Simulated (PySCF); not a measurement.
**C₆H₈N₂S: runs on many settings**

Aim: see how C₆H₈N₂S (`CC(=S)c1ccn(C)n1`) answers to the choice of functional, basis, grid and SCF options.

Programs: PySCF 2.14.0, with density-fitted response routines of our own. Each step states its level of theory. These are calculated values for one molecule, in the gas phase or a continuum, unless marked as measured. Atoms are numbered from 0 throughout.

## Step 1: Starting geometry

17 atoms, charge 0, multiplicity 1; geometry from: GFN2-xTB.

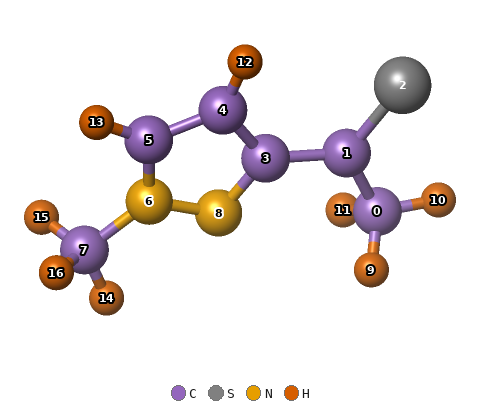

The starting geometry (carbon purple, sulfur grey, nitrogen amber, hydrogen orange), atoms numbered.

## Step 2: Spin-spin couplings: PBE0/ANO-RCC-VDZP

What the job is given:

```
{"job": {"kind": "j", "xc": "PBE0", "basis": "ANO-RCC-VDZP"}, "charge": 0, "multiplicity": 1}
C     -2.553462     0.794182    -0.767055
C     -2.039727    -0.398682    -0.038507
S     -3.043527    -1.584463     0.478995
C     -0.626562    -0.473196     0.196613
C      0.097608    -1.492127     0.862409
C      1.402499    -1.080842     0.809678
N      1.418072     0.103974     0.154275
C      2.565632     0.908783    -0.147547
N      0.214326     0.480639    -0.219889
H     -2.332392     1.693800    -0.193430
H     -3.625749     0.715408    -0.924403
H     -2.041090     0.891759    -1.723182
H     -0.307961    -2.378303     1.302936
H      2.302110    -1.528297     1.181776
H      2.213695     1.852323    -0.559337
H      3.203500     0.410927    -0.881248
H      3.146029     1.096146     0.756928
```

Method: PBE0/ANO-RCC-VDZP indirect spin-spin coupling, non-relativistic, gas phase.

On the command line:

```sh
> OMP_NUM_THREADS=1 python probes_run.py task.json out
```

The driver reads the jobs from task.json and runs them one after another.

The program printed:

```text
coarse grid: 15224 points
cycle   1  E = -740.3501969430  dE =  1.688e+00  |g| = 5.132e-01  |ddm| = 6.010e+00
cycle   2  E = -740.2276377349  dE =  1.226e-01  |g| = 8.829e-01  |ddm| = 1.674e+00
cycle   3  E = -740.4220417122  dE = -1.944e-01  |g| = 1.408e-01  |ddm| = 1.116e+00
cycle   4  E = -740.4262650232  dE = -4.223e-03  |g| = 6.350e-02  |ddm| = 2.176e-01
cycle   5  E = -740.4270914896  dE = -8.265e-04  |g| = 3.007e-02  |ddm| = 9.096e-02
cycle   6  E = -740.4272915785  dE = -2.001e-04  |g| = 5.407e-03  |ddm| = 3.426e-02
cycle   7  E = -740.4272978792  dE = -6.301e-06  |g| = 2.473e-03  |ddm| = 8.027e-03
final grid: 143960 points
cycle   8  E = -740.4194331491  dE = -3.539e-05  |g| = 9.867e-03  |ddm| = 4.476e-02
cycle   9  E = -740.4193743566  dE =  5.879e-05  |g| = 1.743e-02  |ddm| = 3.311e-02
cycle  10  E = -740.4194584947  dE = -8.414e-05  |g| = 2.715e-03  |ddm| = 2.392e-02
cycle  11  E = -740.4194603570  dE = -1.862e-06  |g| = 4.089e-04  |ddm| = 3.098e-03
cycle  12  E = -740.4194603918  dE = -3.487e-08  |g| = 2.193e-04  |ddm| = 6.969e-04
cycle  13  E = -740.4194604016  dE = -9.778e-09  |g| = 7.536e-05  |ddm| = 2.570e-04
cycle  14  E = -740.4194604030  dE = -1.423e-09  |g| = 2.580e-05  |ddm| = 1.029e-04
cycle  15  E = -740.4194604032  dE = -1.496e-10  |g| = 8.920e-06  |ddm| = 3.332e-05
converged SCF energy = -740.4194604032

Indirect spin-spin couplings (Hz)
  i      j    bonds     total        FC       PSO       DSO        SD
  0 C    9 H    1     97.501    95.644     1.088     0.769         -
  0 C   10 H    1    107.210   105.575     0.893     0.742         -
  0 C   11 H    1     98.226    96.395     1.061     0.770         -
  0 C   12 H    4     -0.492    -0.415     0.207    -0.284         -
  0 C   13 H    5      0.513     0.596     0.205    -0.288         -
  1 C    9 H    2    -11.561   -11.608    -0.030     0.076         -
  1 C   10 H    2     -5.828    -5.345    -0.508     0.026         -
  1 C   11 H    2    -11.021   -11.012    -0.080     0.071         -
  1 C   12 H    3      2.208     2.282    -0.115     0.041         -
  1 C   15 H    5     -0.795    -0.761     0.155    -0.189         -
  1 C   16 H    5     -0.470    -0.430     0.167    -0.207         -
  2 S    9 H    3      3.812     4.391    -0.487    -0.092         -
  2 S   10 H    3      1.090     1.866    -0.793     0.016         -
  2 S   11 H    3      3.782     4.409    -0.529    -0.098         -
  2 S   12 H    4     -0.374    -0.455     0.019     0.062         -
  2 S   13 H    5      0.200     0.215     0.051    -0.066         -
  2 S   15 H    6      0.511     0.608    -0.044    -0.053         -
  2 S   16 H    6      0.326     0.424    -0.043    -0.055         -
  3 C    9 H    3      2.383     2.421    -0.188     0.151         -
  3 C   10 H    3      6.732     6.856     0.194    -0.318         -
  3 C   11 H    3      2.518     2.563    -0.221     0.177         -
  3 C   12 H    2      4.547     5.475    -0.775    -0.153         -
  3 C   13 H    3      9.799    10.118     0.186    -0.505         -
  3 C   15 H    4      0.745     0.849     0.208    -0.312         -
  3 C   16 H    4      0.825     0.944     0.213    -0.332         -
  4 C    9 H    4     -0.955    -0.916     0.173    -0.212         -
  4 C   10 H    4      0.705     0.791     0.213    -0.299         -
  4 C   11 H    4     -0.836    -0.801     0.179    -0.214         -
  4 C   12 H    1    179.359   178.327     0.002     1.029         -
  4 C   13 H    2     13.775    14.927    -0.710    -0.443         -
  4 C   14 H    4      0.720     0.903     0.214    -0.396         -
  4 C   15 H    4     -0.700    -0.595     0.198    -0.303         -
  4 C   16 H    4     -0.434    -0.333     0.199    -0.300         -
  5 C    9 H    5      0.632     0.723     0.125    -0.216         -
  5 C   10 H    5      0.392     0.507     0.185    -0.300         -
  5 C   11 H    5      0.583     0.676     0.123    -0.216         -
  5 C   12 H    2     15.605    16.741    -0.767    -0.369         -
  5 C   13 H    1    177.331   176.167     0.102     1.062         -
  5 C   14 H    3      7.284     7.521     0.299    -0.535         -
  5 C   15 H    3      1.306     1.439    -0.036    -0.096         -
  5 C   16 H    3      1.763     1.891    -0.112    -0.016         -
  6 N    9 H    5      0.271     0.274    -0.049     0.046         -
  6 N   11 H    5      0.237     0.241    -0.046     0.043         -
  6 N   12 H    3     -7.159    -7.236    -0.131     0.207         -
  6 N   13 H    2     -6.066    -6.672     0.523     0.083         -
  6 N   14 H    2      3.588     3.681    -0.072    -0.021         -
  6 N   15 H    2      2.017     2.089    -0.063    -0.009         -
  6 N   16 H    2      1.396     1.470    -0.064    -0.010         -
  7 C   12 H    4      0.291     0.400     0.297    -0.406         -
  7 C   13 H    3      1.488     1.505     0.026    -0.043         -
  7 C   14 H    1    114.930   113.693     0.491     0.746         -
  7 C   15 H    1    113.467   112.130     0.608     0.729         -
  7 C   16 H    1    112.356   111.009     0.617     0.731         -
  8 N    9 H    4     -0.212    -0.206     0.145    -0.151         -
  8 N   10 H    4     -1.499    -1.515    -0.076     0.092         -
  8 N   11 H    4     -0.322    -0.309     0.160    -0.173         -
  8 N   12 H    3     -1.225    -1.434    -0.020     0.230         -
  8 N   13 H    3      0.115    -0.314     0.161     0.268         -
  8 N   14 H    3     -3.135    -3.273     0.252    -0.114         -
  8 N   15 H    3     -1.196    -1.360     0.039     0.125         -
  8 N   16 H    3     -2.788    -2.981     0.031     0.162         -
  9 H   10 H    2    -19.000   -18.779     2.247    -2.468         -
  9 H   11 H    2    -28.532   -28.405     2.021    -2.148         -
  9 H   12 H    5      0.168     0.446     0.791    -1.069         -
  9 H   13 H    6     -0.525    -0.253     0.742    -1.014         -
  9 H   15 H    7     -0.563    -0.439     0.479    -0.602         -
  9 H   16 H    7     -0.376    -0.299     0.308    -0.384         -
 10 H   11 H    2    -17.712   -17.473     2.262    -2.501         -
 10 H   12 H    5     -0.327     0.061     0.729    -1.116         -
 10 H   15 H    7     -0.220    -0.042     0.599    -0.777         -
 10 H   16 H    7     -0.224    -0.030     0.641    -0.835         -
 11 H   13 H    6     -0.473    -0.198     0.747    -1.021         -
 11 H   15 H    7     -0.431    -0.394     0.183    -0.220         -
 11 H   16 H    7     -0.420    -0.281     0.518    -0.657         -
 12 H   13 H    3      2.625     2.930     0.759    -1.064         -
 12 H   14 H    5      0.169     0.578     1.135    -1.544         -
 12 H   15 H    5     -0.326    -0.033     0.917    -1.210         -
 12 H   16 H    5     -0.300    -0.020     0.895    -1.176         -
 13 H   14 H    4     -0.449     0.013     1.405    -1.867         -
 13 H   15 H    4     -0.601    -0.687    -0.034     0.121         -
 13 H   16 H    4     -0.291    -0.507    -0.385     0.602         -
 14 H   15 H    2    -20.526   -20.061     2.081    -2.545         -
 14 H   16 H    2    -20.344   -19.856     2.100    -2.587         -
 15 H   16 H    2    -18.925   -18.493     2.133    -2.565         -
```

Wall time 64 s (1 thread of Arm Neoverse N1, shared host); peak memory 0.87 GiB.

The basis is not made for couplings: without tight functions at the nuclei these values are rough.

Couplings of 1 Hz or more over one to four bonds, nine at most for each number, with means over like pairs (isotopes 13C, 1H, 15N, 33S):

```csv
pair,bonds,J (Hz),Fermi contact (Hz),dihedral (°)
C4–H12,1,179.4,178.3,–
C5–H13,1,177.3,176.2,–
C7–H14,1,113.6,112.3,–
C0–H9,1,101.0,99.2,–
H9–H10,2,-21.7,-21.6,–
H14–H15,2,-19.9,-19.5,–
C5–H12,2,15.6,16.7,–
C4–H13,2,13.8,14.9,–
C1–H9,2,-9.5,-9.3,–
N6–H13,2,-6.1,-6.7,–
C3–H12,2,4.5,5.5,–
N6–H14,2,2.3,2.4,–
C3–H13,3,9.8,10.1,180
N6–H12,3,-7.2,-7.2,-180
C3–H9,3,3.9,3.9,–
C5–H14,3,3.5,3.6,–
S2–H9,3,2.9,3.6,–
H12–H13,3,2.6,2.9,0
N8–H14,3,-2.4,-2.5,–
C1–H12,3,2.2,2.3,0
C7–H13,3,1.5,1.5,1
```

Means hide unlike values in this fixed geometry: C1–H9 from -11.6 to -5.8 Hz; C3–H9 from 2.4 to 6.7 Hz; C5–H14 from 1.3 to 7.3 Hz. They hold only if the pairs exchange fast.

The spin-dipole term was not solved, so all couplings lack that part.

The response was solved for the nuclei of H alone, so couplings that need other nuclei can be missing.

Quadrupole couplings from the field gradients of the same density:

```csv
atom,isotope,eQq/h (MHz),η
S2,33S,40.2,0.02
N8,14N,-4.694,0.54
N6,14N,-3.076,0.43
```

## Step 3: Nuclear shieldings: OLYP/pcSseg-1

Settings changed since step 2:

```diff
@@ -1,2 +1,2 @@
-{"job": {"kind": "j", "xc": "PBE0", "basis": "ANO-RCC-VDZP"}, "charge": 0, "multiplicity": 1}
+{"job": {"kind": "nmr", "xc": "OLYP", "basis": "pcSseg-1", "pop": false, "scf": {"conv": 1e-06, "guess": "atom"}}, "charge": 0, "multiplicity": 1}
 C     -2.553462     0.794182    -0.767055
```

Method: GIAO OLYP/pcSseg-1 NMR shielding, non-relativistic, gas phase.

The program printed:

```text
final grid: 143960 points
cycle   1  E = -740.3030269235  dE =  2.844e+00  |g| = 1.537e+00  |ddm| = 4.640e+00
cycle   2  E = -738.7824905962  dE =  1.521e+00  |g| = 2.655e+00  |ddm| = 6.614e+00
cycle   3  E = -740.8348538645  dE = -2.052e+00  |g| = 6.703e-01  |ddm| = 6.125e+00
cycle   4  E = -740.9108357116  dE = -7.598e-02  |g| = 4.205e-01  |ddm| = 1.277e+00
cycle   5  E = -740.9531941084  dE = -4.236e-02  |g| = 1.344e-01  |ddm| = 4.748e-01
cycle   6  E = -740.9570258205  dE = -3.832e-03  |g| = 4.901e-02  |ddm| = 1.844e-01
cycle   7  E = -740.9575268372  dE = -5.010e-04  |g| = 2.138e-02  |ddm| = 5.391e-02
cycle   8  E = -740.9576287422  dE = -1.019e-04  |g| = 5.951e-03  |ddm| = 2.491e-02
cycle   9  E = -740.9576352014  dE = -6.459e-06  |g| = 3.283e-03  |ddm| = 8.671e-03
cycle  10  E = -740.9576378493  dE = -2.648e-06  |g| = 8.161e-04  |ddm| = 4.289e-03
cycle  11  E = -740.9576380188  dE = -1.695e-07  |g| = 2.859e-04  |ddm| = 1.260e-03
converged SCF energy = -740.9576380188

GIAO shielding tensors (ppm)
atom      isotropic    diamagn.    paramagn.     s11        s22        s33       span
  0 C      144.925     245.964    -101.039    127.658    129.189    177.928     50.270
  1 C      -45.879     257.697    -303.575   -197.285    -80.519    140.168    337.453
  2 S     -406.213    1057.674   -1463.887  -1625.679   -207.193    614.233   2239.912
  3 C       31.121     252.270    -221.149    -18.196      4.368    107.192    125.388
  4 C       69.046     255.812    -186.766    -11.553     65.529    153.162    164.715
  5 C       57.936     250.087    -192.151    -12.740     58.359    128.189    140.928
  6 N       43.791     333.766    -289.975    -67.630     82.222    116.781    184.412
  7 C      143.775     243.321     -99.546    118.324    127.435    185.567     67.243
  8 N      -71.122     328.861    -399.984   -312.024    -45.032    143.689    455.714
  9 H       28.284      29.683      -1.399     24.397     28.528     31.925      7.528
 10 H       28.813      28.215       0.597     25.050     29.394     31.995      6.945
 11 H       28.122      29.990      -1.868     23.955     28.767     31.644      7.689
 12 H       24.303      33.370      -9.068     20.506     25.341     27.062      6.557
 13 H       24.681      31.869      -7.187     22.071     24.771     27.203      5.132
 14 H       27.606      29.519      -1.913     23.095     27.366     32.358      9.263
 15 H       27.726      27.790      -0.064     23.965     25.767     33.445      9.480
 16 H       27.788      27.721       0.068     23.673     26.436     33.256      9.583
```

Run time: 59 s. Hardware: 1 thread of Arm Neoverse N1, shared host; peak memory 0.73 GiB.

Shifts follow as δ = σ(reference) − σ, with reference shieldings (ppm) from runs at the same level and on the same kind of geometry: ¹H TMS 31.74, ¹³C TMS 183.3, ¹⁵N NH3 267.0. The references are single molecules in the gas phase, so shifts against H2O, NH3, PH3, H3PO4 or CFCl3 are not on the usual liquid scales and can be off by tens of ppm. Atoms listed in one row are averaged.

```csv
atoms,environment,σ (ppm),δ (ppm)
C1,thiocarbonyl carbon,-45.9,229.2
C3,substituted aromatic carbon next to a ring nitrogen,31.1,152.2
C5,aromatic CH next to a ring nitrogen,57.9,125.4
C4,aromatic CH,69.0,114.3
C7,methyl carbon bonded to N,143.8,39.5
C0,methyl carbon,144.9,38.4
H12,hydrogen on an aromatic CH,24.30,7.44
H13,hydrogen on an aromatic CH next to a ring nitrogen,24.68,7.06
"H14, H15, H16",hydrogen on a methyl carbon bonded to N,27.71,4.04
"H9, H10, H11",hydrogen on a methyl carbon,28.41,3.34
S2,thione sulfur,-406,–
N8,pyridine-type nitrogen of an azole,-71.1,338.2
N6,pyrrole-type ring nitrogen,43.8,223.2
```

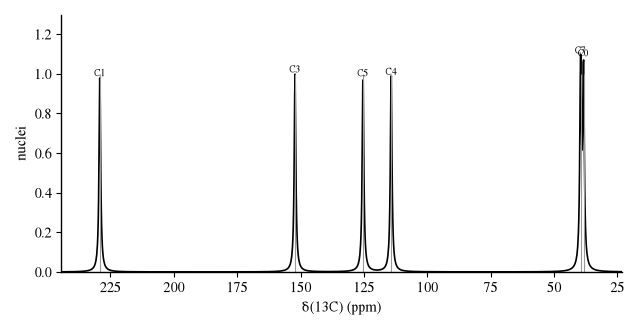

¹³C lines at the computed shifts, without couplings. Lines are broadened to a width of 0.76 ppm (Lorentzian).

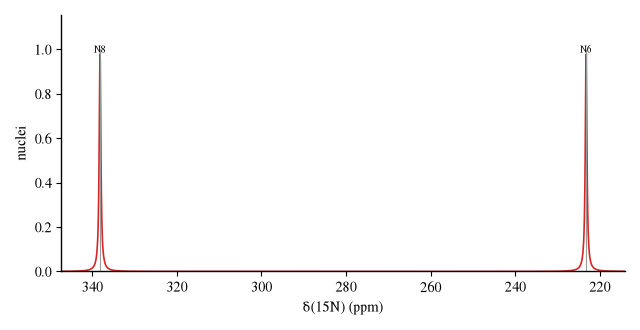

¹⁵N lines at the computed shifts, without couplings. Lines are broadened to a width of 0.46 ppm (Lorentzian).

Ring of atoms C3, C4, C5, N6, N8: NICS(0) -11.0, NICS(1) -10.4, NICS(1)zz -25.1 ppm (means of both faces).

## Step 4: Indirect couplings: PBE0/3-21G in benzene

Settings changed since step 3:

```diff
@@ -1,2 +1,2 @@
-{"job": {"kind": "nmr", "xc": "OLYP", "basis": "pcSseg-1", "pop": false, "scf": {"conv": 1e-06, "guess": "atom"}}, "charge": 0, "multiplicity": 1}
+{"job": {"kind": "j", "xc": "PBE0", "basis": "3-21G", "solvent": "benzene", "scf": {"level_shift": 0.1}}, "charge": 0, "multiplicity": 1}
 C     -2.553462     0.794182    -0.767055
```

Level: PBE0/3-21G indirect spin-spin coupling, non-relativistic, IEF-PCM benzene.

The program printed:

```text
final grid: 143960 points
cycle   1  E = -736.6238965984  dE =  1.375e+00  |g| = 5.399e-01  |ddm| = 4.580e+00
cycle   2  E = -736.5945477123  dE =  2.935e-02  |g| = 7.203e-01  |ddm| = 1.807e+00
cycle   3  E = -736.7116746392  dE = -1.171e-01  |g| = 1.300e-01  |ddm| = 7.408e-01
cycle   4  E = -736.7170975992  dE = -5.423e-03  |g| = 2.609e-02  |ddm| = 2.368e-01
cycle   5  E = -736.7172925400  dE = -1.949e-04  |g| = 8.009e-03  |ddm| = 4.273e-02
cycle   6  E = -736.7173079075  dE = -1.537e-05  |g| = 3.601e-03  |ddm| = 1.243e-02
cycle   7  E = -736.7173110595  dE = -3.152e-06  |g| = 1.183e-03  |ddm| = 5.368e-03
cycle   8  E = -736.7173114220  dE = -3.625e-07  |g| = 3.855e-04  |ddm| = 2.174e-03
cycle   9  E = -736.7173114639  dE = -4.195e-08  |g| = 8.192e-05  |ddm| = 6.314e-04
cycle  10  E = -736.7173114663  dE = -2.361e-09  |g| = 2.457e-05  |ddm| = 1.576e-04
cycle  11  E = -736.7173114665  dE = -2.526e-10  |g| = 8.001e-06  |ddm| = 4.830e-05
level shift removed, Fock matrix diagonalised once more
converged SCF energy = -736.7173114665

Indirect spin-spin couplings (Hz)
  i      j    bonds     total        FC       PSO       DSO        SD
  0 C    9 H    1    100.367    98.390     1.120     0.858         -
  0 C   10 H    1    105.887   104.067     0.989     0.831         -
  0 C   11 H    1    100.713    98.755     1.099     0.859         -
  0 C   12 H    4     -0.466    -0.313     0.125    -0.279         -
  0 C   13 H    5      0.191     0.372     0.103    -0.284         -
  1 C    9 H    2     -8.522    -8.532    -0.084     0.093         -
  1 C   10 H    2     -5.379    -4.926    -0.494     0.041         -
  1 C   11 H    2     -8.094    -8.047    -0.136     0.088         -
  1 C   12 H    3      1.163     1.252    -0.138     0.049         -
  1 C   13 H    4     -0.448    -0.261     0.130    -0.318         -
  1 C   15 H    5     -0.626    -0.512     0.073    -0.186         -
  1 C   16 H    5     -0.406    -0.281     0.079    -0.204         -
  2 S    9 H    3      1.317     1.755    -0.352    -0.087         -
  2 S   10 H    3      0.321     0.997    -0.697     0.020         -
  2 S   11 H    3      1.296     1.779    -0.390    -0.093         -
  3 C    9 H    3      1.785     1.786    -0.159     0.158         -
  3 C   10 H    3      3.868     4.079     0.098    -0.309         -
  3 C   11 H    3      1.817     1.816    -0.183     0.184         -
  3 C   12 H    2     -1.325    -0.529    -0.656    -0.140         -
  3 C   13 H    3      5.560     6.068    -0.020    -0.488         -
  3 C   14 H    4     -0.311    -0.126     0.089    -0.273         -
  3 C   15 H    4      0.456     0.694     0.063    -0.302         -
  3 C   16 H    4      0.429     0.684     0.066    -0.321         -
  4 C    9 H    4     -0.930    -0.815     0.093    -0.208         -
  4 C   10 H    4      0.325     0.500     0.120    -0.295         -
  4 C   11 H    4     -0.835    -0.723     0.098    -0.210         -
  4 C   12 H    1    127.134   125.722     0.287     1.125         -
  4 C   13 H    2      0.336     1.455    -0.701    -0.417         -
  4 C   15 H    4     -0.790    -0.548     0.054    -0.296         -
  4 C   16 H    4     -0.587    -0.354     0.060    -0.293         -
  5 C    9 H    5      0.362     0.530     0.044    -0.212         -
  5 C   11 H    5      0.326     0.495     0.043    -0.212         -
  5 C   12 H    2      1.219     2.333    -0.767    -0.348         -
  5 C   13 H    1    129.368   127.915     0.319     1.135         -
  5 C   14 H    3      3.699     4.138     0.080    -0.519         -
  5 C   15 H    3      1.089     1.294    -0.120    -0.085         -
  5 C   16 H    3      1.276     1.450    -0.169    -0.005         -
  6 N    9 H    5      0.153     0.142    -0.033     0.044         -
  6 N   12 H    3     -4.175    -4.371    -0.004     0.200         -
  6 N   13 H    2     -1.603    -2.126     0.449     0.075         -
  6 N   14 H    2      2.365     2.405    -0.010    -0.030         -
  6 N   15 H    2      1.859     1.943    -0.070    -0.014         -
  6 N   16 H    2      1.437     1.510    -0.057    -0.016         -
  7 C   13 H    3      0.881     0.938    -0.023    -0.033         -
  7 C   14 H    1    106.514   105.088     0.598     0.828         -
  7 C   15 H    1    105.921   104.424     0.689     0.808         -
  7 C   16 H    1    105.648   104.147     0.690     0.811         -
  8 N   10 H    4     -0.674    -0.719    -0.048     0.093         -
  8 N   11 H    4     -0.179    -0.074     0.057    -0.162         -
  8 N   12 H    3      0.129    -0.222     0.136     0.215         -
  8 N   13 H    3      1.027     0.514     0.262     0.251         -
  8 N   14 H    3     -1.796    -1.883     0.199    -0.112         -
  8 N   15 H    3     -0.827    -1.035     0.090     0.117         -
  8 N   16 H    3     -1.691    -1.935     0.090     0.153         -
  9 H   10 H    2    -14.010   -12.823     1.060    -2.247         -
  9 H   11 H    2    -19.803   -18.907     1.032    -1.928         -
  9 H   12 H    5     -0.380     0.262     0.406    -1.048         -
  9 H   13 H    6     -0.782    -0.145     0.361    -0.998         -
  9 H   14 H    7      0.195    -0.015    -0.139     0.348         -
  9 H   15 H    7     -0.567    -0.210     0.237    -0.594         -
  9 H   16 H    7     -0.381    -0.137     0.136    -0.380         -
 10 H   11 H    2    -13.217   -11.994     1.057    -2.279         -
 10 H   12 H    5     -0.663     0.041     0.394    -1.097         -
 10 H   13 H    6     -0.479     0.220     0.412    -1.111         -
 10 H   14 H    7     -0.312    -0.003     0.227    -0.536         -
 10 H   15 H    7     -0.486    -0.025     0.302    -0.763         -
 10 H   16 H    7     -0.511    -0.017     0.325    -0.819         -
 11 H   12 H    5     -0.417     0.237     0.419    -1.074         -
 11 H   13 H    6     -0.759    -0.116     0.363    -1.006         -
 11 H   14 H    7      0.201    -0.011    -0.135     0.348         -
 11 H   15 H    7     -0.331    -0.181     0.071    -0.221         -
 11 H   16 H    7     -0.530    -0.140     0.257    -0.648         -
 12 H   13 H    3      2.248     2.971     0.264    -0.987         -
 12 H   14 H    5     -0.626     0.350     0.537    -1.514         -
 12 H   15 H    5     -0.728     0.035     0.421    -1.184         -
 12 H   16 H    5     -0.706     0.031     0.413    -1.150         -
 13 H   14 H    4     -1.124     0.028     0.664    -1.816         -
 13 H   15 H    4     -0.451    -0.471    -0.128     0.148         -
 14 H   15 H    2    -15.089   -13.732     0.969    -2.325         -
 14 H   16 H    2    -14.945   -13.534     0.957    -2.367         -
 15 H   16 H    2    -14.439   -13.153     1.053    -2.339         -
```

Run time: 23 s. Hardware: 1 thread of Arm Neoverse N1, shared host; peak memory 0.79 GiB.

The basis is not made for couplings: without tight functions at the nuclei these values are rough.

In short: J(C5,H13) 129.4 Hz, J(C4,H12) 127.1 Hz, J(C7,H14) 106.0 Hz (means over like pairs).

(Part 1 of 2 ends here.)
